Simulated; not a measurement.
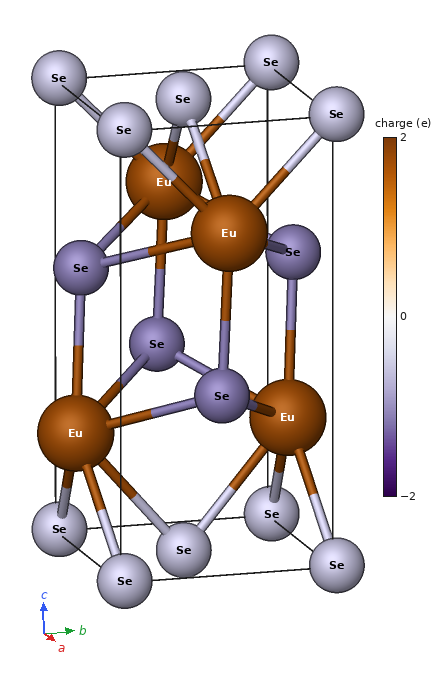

Ball-and-stick representation of a periodic structure, projected slightly off an axis. The lines enclose the simulation cell; boundary atoms appear with their images. The atoms of this EuSe2 cell are coloured by their Bader charge.

Level of theory and settings: unnamed code, DFT, PAW plane waves, r2SCAN, a basis cut at 500 eV, a 4×4×2 mesh of k-points, Fermi-Dirac smearing of 0.022 eV, no spin polarisation (a spin-restricted run, not always the ground state).

### Which element is the most positive, and which the most negative?

Most positive: Eu; most negative: Se. Charges: about Eu +1.8 e; Se -1.2 to -0.6 e.

Where the cell comes from: a generated cell, made by substituting some atoms of a known structure, with the atoms shaken. No relaxation was applied. An electronic-structure calculation with the program was run on it.

At this level of theory the cell isn't at rest (stretched, at -6 GPa and forces up to 1.1 eV/Å), so its distances can differ from those at equilibrium, the more so the softer the solid.

The run behind this (6 atoms in its input) took 5 min on one thread (processor not recorded). The program was a development build.
